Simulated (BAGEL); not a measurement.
**doublet CH3F2NSi+: levels of theory compared**

Wanted: a comparison of 3 runs (UHF/STO-3G, UHF/3-21G, UHF/def2-SVP) of doublet CH3F2NSi+. 

The results are computed with BAGEL 1.2.2.

## (1) The molecule

CH3F2NSi+ has 8 atoms, charge +1, and is taken as a doublet. SMILES of the parent species: `FC(F)=N[SiH3]`. Geometry: relaxed at PBE0-D4/def2-TZVP. That shape belongs to the parent species and isn't relaxed for this state.

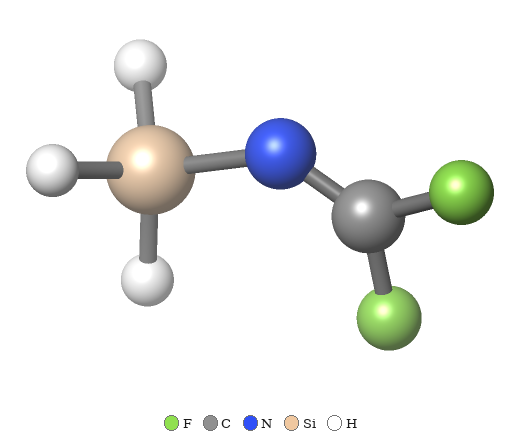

The structure, seen from a chosen angle (fluorine green, carbon grey, nitrogen blue, silicon light orange, hydrogen white).

## (2) The energy at UHF/STO-3G (density fitting with qzvpp-jkfit) (run 1)

Input file hf.json:

```json
{ "bagel": [

{
  "title": "molecule",
  "basis": "sto-3g",
  "df_basis": "qzvpp-jkfit",
  "angstrom": true,
  "geometry": [
    { "atom": "F", "xyz": [       2.154400,      -1.432200,       0.932000 ] },
    { "atom": "C", "xyz": [       0.973400,      -0.966100,       0.602200 ] },
    { "atom": "F", "xyz": [       0.076200,      -1.822100,       1.064300 ] },
    { "atom": "N", "xyz": [       0.782500,       0.072400,      -0.017600 ] },
    { "atom": "Si", "xyz": [      -0.679000,       0.844400,      -0.540400 ] },
    { "atom": "H", "xyz": [      -0.704100,       2.192700,       0.073000 ] },
    { "atom": "H", "xyz": [      -0.608400,       0.959200,      -2.015800 ] },
    { "atom": "H", "xyz": [      -1.902800,       0.094700,      -0.153800 ] }
  ]
},

{
  "title": "uhf",
  "charge": 1,
  "nopen": 1
},

{
  "title": "print",
  "file": "orbitals.molden",
  "orbitals": true
}

]}
```

Launch:

```console
$ BAGEL_NUM_THREADS=1 BAGEL hf.json > hf.out
```

Standard output:

```text
* using 1 threads per process

  ===============================================================
  ===============================================================

  *** Geometry ***

  { "atom" : "F", "xyz" : [      4.071226,     -2.706466,      1.761225 ] },
  { "atom" : "C", "xyz" : [      1.839459,     -1.825664,      1.137993 ] },
  { "atom" : "F", "xyz" : [      0.143997,     -3.443270,      2.011236 ] },
  { "atom" : "N", "xyz" : [      1.478711,      0.136816,     -0.033259 ] },
  { "atom" : "Si", "xyz" : [     -1.283124,      1.595685,     -1.021208 ] },
  { "atom" : "H", "xyz" : [     -1.330556,      4.143602,      0.137950 ] },
  { "atom" : "H", "xyz" : [     -1.149709,      1.812625,     -3.809310 ] },
  { "atom" : "H", "xyz" : [     -3.595771,      0.178957,     -0.290640 ] },

  Number of auxiliary basis functions:      488

  Since a DF basis is specified, we compute 2- and 3-index integrals:
    o Being stored without compression. Storage requirement is 0.004 GB

  Number of basis functions:       32
  Number of electrons      :       48

    * METHOD: MOLECULE                             0.17

  *** Open-shell HF ***

  === Nuclear Repulsion ===
   224.8907112618

      * DIIS with orbital gradients will be used.

  === UHF iteration (sto-3g) ===
      0       -574.11020976          0.04665168           0.04
      1       -574.28289863          0.01612886           0.04
      2       -574.30476587          0.00581120           0.04
      3       -574.30862435          0.00204817           0.04
      4       -574.31063696          0.00035120           0.04
      5       -574.31105434          0.00016431           0.04
      6       -574.31135464          0.00009007           0.04
      7       -574.31154084          0.00006600           0.04
      8       -574.31161475          0.00004523           0.04
      9       -574.31166220          0.00003341           0.04
     10       -574.31168358          0.00001172           0.04
     11       -574.31168429          0.00000435           0.04
     12       -574.31168429          0.00000270           0.04
     13       -574.31168436          0.00000150           0.04
     14       -574.31168438          0.00000047           0.04
     15       -574.31168438          0.00000044           0.04
     16       -574.31168438          0.00000037           0.04
     17       -574.31168438          0.00000020           0.04
     18       -574.31168438          0.00000016           0.03
     19       -574.31168438          0.00000013           0.04
     20       -574.31168438          0.00000005           0.04
     21       -574.31168438          0.00000002           0.04
     22       -574.31168438          0.00000001           0.04
     23       -574.31168438          0.00000001           0.04
    * SCF iteration converged.

    * S^2 (UHF) is 0.8127

    * Permanent dipole moment:
           (    0.236599,    -0.427349,     0.262588) a.u.

    * METHOD: UHF                                  0.95

    * METHOD: PRINT                                0.00

  ===============================================================
```

It took 1.4 s on 1 thread of Intel Xeon Platinum 8488C (Sapphire Rapids), shared host; peak memory 0.08 GiB.

## (3) The energy at UHF/3-21G (density fitting with qzvpp-jkfit) (run 2)

Input file input.json:

```json
{ "bagel" : [

{
  "title" : "molecule",
  "basis" : "3-21g",
  "df_basis" : "qzvpp-jkfit",
  "angstrom" : true,
  "geometry" : [
    { "atom" : "F", "xyz" : [    2.154400,   -1.432200,    0.932000 ] },
    { "atom" : "C", "xyz" : [    0.973400,   -0.966100,    0.602200 ] },
    { "atom" : "F", "xyz" : [    0.076200,   -1.822100,    1.064300 ] },
    { "atom" : "N", "xyz" : [    0.782500,    0.072400,   -0.017600 ] },
    { "atom" : "Si", "xyz" : [   -0.679000,    0.844400,   -0.540400 ] },
    { "atom" : "H", "xyz" : [   -0.704100,    2.192700,    0.073000 ] },
    { "atom" : "H", "xyz" : [   -0.608400,    0.959200,   -2.015800 ] },
    { "atom" : "H", "xyz" : [   -1.902800,    0.094700,   -0.153800 ] }
  ]
},
{
  "title" : "uhf",
  "charge" : 1,
  "nopen" : 1
},
{
  "title" : "print",
  "file" : "orbitals.molden",
  "orbitals" : true
}

]}
```

Launch:

```console
$ BAGEL_NUM_THREADS=1 BAGEL input.json > input.out
```

Standard output:

```text
* using 1 threads per process

  ===============================================================
  ===============================================================

  *** Geometry ***

  { "atom" : "F", "xyz" : [      4.071226,     -2.706466,      1.761225 ] },
  { "atom" : "C", "xyz" : [      1.839459,     -1.825664,      1.137993 ] },
  { "atom" : "F", "xyz" : [      0.143997,     -3.443270,      2.011236 ] },
  { "atom" : "N", "xyz" : [      1.478711,      0.136816,     -0.033259 ] },
  { "atom" : "Si", "xyz" : [     -1.283124,      1.595685,     -1.021208 ] },
  { "atom" : "H", "xyz" : [     -1.330556,      4.143602,      0.137950 ] },
  { "atom" : "H", "xyz" : [     -1.149709,      1.812625,     -3.809310 ] },
  { "atom" : "H", "xyz" : [     -3.595771,      0.178957,     -0.290640 ] },

  Number of auxiliary basis functions:      488

  Since a DF basis is specified, we compute 2- and 3-index integrals:
    o Being stored without compression. Storage requirement is 0.012 GB

  Number of basis functions:       55
  Number of electrons      :       48

    * METHOD: MOLECULE                             0.17

  *** Open-shell HF ***

  === Nuclear Repulsion ===
   224.8907112618

      * DIIS with orbital gradients will be used.

  === UHF iteration (3-21g) ===
      0       -578.10056037          0.05491518           0.08
      1       -578.25758622          0.03291535           0.07
      2       -578.29554547          0.01911548           0.07
      3       -578.31389815          0.00236092           0.07
      4       -578.31700200          0.00185423           0.07
      5       -578.31953707          0.00157003           0.07
      6       -578.32327652          0.00085083           0.07
      7       -578.32450625          0.00045309           0.07
      8       -578.32496027          0.00036146           0.07
      9       -578.32507421          0.00035482           0.07
     10       -578.32515358          0.00028254           0.07
     11       -578.32512131          0.00027463           0.07
     12       -578.32493390          0.00021008           0.07
     13       -578.32487263          0.00015722           0.07
     14       -578.32488617          0.00011914           0.07
     15       -578.32493548          0.00010292           0.07
[... 21 lines of this table left out ...]
     37       -578.32497115          0.00000017           0.07
     38       -578.32497115          0.00000015           0.08
     39       -578.32497115          0.00000008           0.07
     40       -578.32497115          0.00000002           0.07
     41       -578.32497115          0.00000001           0.08
     42       -578.32497115          0.00000001           0.07
     43       -578.32497115          0.00000001           0.07
     44       -578.32497115          0.00000001           0.07
    * SCF iteration converged.

    * S^2 (UHF) is 0.7620

    * Permanent dipole moment:
           (    0.471124,    -0.507351,     0.321722) a.u.

    * METHOD: UHF                                  3.33

    * METHOD: PRINT                                0.01

  ===============================================================
```

Run time: 3.9 s. Hardware: 1 thread of Intel Xeon Platinum 8488C (Sapphire Rapids), shared host; peak memory 0.086 GiB.

## (4) A single-point energy at UHF/def2-SVP (density fitting with qzvpp-jkfit) (run 3)

Input file calc.json:

```json
{ "bagel": [

{
  "title": "molecule",
  "basis": "svp",
  "df_basis": "qzvpp-jkfit",
  "angstrom": "true",
  "geometry": [
    { "atom": "F", "xyz": [       2.154400,      -1.432200,       0.932000 ] },
    { "atom": "C", "xyz": [       0.973400,      -0.966100,       0.602200 ] },
    { "atom": "F", "xyz": [       0.076200,      -1.822100,       1.064300 ] },
    { "atom": "N", "xyz": [       0.782500,       0.072400,      -0.017600 ] },
    { "atom": "Si", "xyz": [      -0.679000,       0.844400,      -0.540400 ] },
    { "atom": "H", "xyz": [      -0.704100,       2.192700,       0.073000 ] },
    { "atom": "H", "xyz": [      -0.608400,       0.959200,      -2.015800 ] },
    { "atom": "H", "xyz": [      -1.902800,       0.094700,      -0.153800 ] }
  ]
},

{
  "title": "uhf",
  "charge": 1,
  "nopen": 1
},

{
  "title": "print",
  "file": "orbitals.molden",
  "orbitals": "true"
}

]}
```

Launch:

```console
$ BAGEL_NUM_THREADS=1 BAGEL calc.json > calc.out
```

Standard output:

```text
* using 1 threads per process

  ===============================================================
  ===============================================================

  *** Geometry ***

  { "atom" : "F", "xyz" : [      4.071226,     -2.706466,      1.761225 ] },
  { "atom" : "C", "xyz" : [      1.839459,     -1.825664,      1.137993 ] },
  { "atom" : "F", "xyz" : [      0.143997,     -3.443270,      2.011236 ] },
  { "atom" : "N", "xyz" : [      1.478711,      0.136816,     -0.033259 ] },
  { "atom" : "Si", "xyz" : [     -1.283124,      1.595685,     -1.021208 ] },
  { "atom" : "H", "xyz" : [     -1.330556,      4.143602,      0.137950 ] },
  { "atom" : "H", "xyz" : [     -1.149709,      1.812625,     -3.809310 ] },
  { "atom" : "H", "xyz" : [     -3.595771,      0.178957,     -0.290640 ] },

  Number of auxiliary basis functions:      488

  Since a DF basis is specified, we compute 2- and 3-index integrals:
    o Being stored without compression. Storage requirement is 0.031 GB

  Number of basis functions:       89
  Number of electrons      :       48

    * METHOD: MOLECULE                             0.23

  *** Open-shell HF ***

  === Nuclear Repulsion ===
   224.8907112618

      * DIIS with orbital gradients will be used.

  === UHF iteration (svp) ===
      0       -580.88253483          0.03812212           0.16
      1       -581.06337130          0.02443023           0.16
      2       -581.11749571          0.01505345           0.16
      3       -581.15225971          0.00297884           0.18
      4       -581.16026624          0.00246410           0.15
      5       -581.16893037          0.00209773           0.16
      6       -581.17845830          0.00219919           0.16
      7       -581.17868356          0.00098126           0.17
      8       -581.18015073          0.00024783           0.16
      9       -581.18036106          0.00014496           0.16
     10       -581.18046911          0.00008698           0.17
     11       -581.18050248          0.00004340           0.15
     12       -581.18051237          0.00001986           0.15
     13       -581.18051419          0.00001072           0.16
     14       -581.18051500          0.00000830           0.17
     15       -581.18051581          0.00000630           0.15
     16       -581.18051621          0.00000461           0.15
     17       -581.18051632          0.00000354           0.15
     18       -581.18051639          0.00000303           0.17
     19       -581.18051644          0.00000219           0.15
     20       -581.18051645          0.00000128           0.15
     21       -581.18051645          0.00000072           0.15
     22       -581.18051646          0.00000057           0.15
     23       -581.18051646          0.00000045           0.15
     24       -581.18051646          0.00000031           0.17
     25       -581.18051647          0.00000020           0.15
     26       -581.18051647          0.00000017           0.15
     27       -581.18051647          0.00000014           0.17
     28       -581.18051647          0.00000009           0.16
     29       -581.18051647          0.00000007           0.15
     30       -581.18051647          0.00000005           0.14
     31       -581.18051647          0.00000004           0.15
     32       -581.18051647          0.00000002           0.15
     33       -581.18051647          0.00000001           0.15
     34       -581.18051647          0.00000001           0.15
     35       -581.18051647          0.00000001           0.15
    * SCF iteration converged.

    * S^2 (UHF) is 0.7815

    * Permanent dipole moment:
           (    0.280644,    -0.643176,     0.391641) a.u.

    * METHOD: UHF                                  5.84

    * METHOD: PRINT                                0.01

  ===============================================================
```

Wall time 6.6 s (1 thread of Intel Xeon Platinum 8488C (Sapphire Rapids), shared host); peak memory 0.12 GiB.

## (5) Overview of the runs

```tsv
run	level	energy (Eh)	⟨S²⟩	wall time
1	UHF/STO-3G (density fitting with qzvpp-jkfit)	-574.311684	0.813	1.4 s
2	UHF/3-21G (density fitting with qzvpp-jkfit)	-578.324971	0.762	3.9 s
3	UHF/def2-SVP (density fitting with qzvpp-jkfit)	-581.180516	0.781	6.6 s
```

## (6) Outcome

| quantity | value |
| --- | --- |
| run 3: total energy | -581.18052 Eh |
| run 3: ⟨S²⟩ | 0.781 |

In words: All runs together took 12 s, the longest 6.6 s.
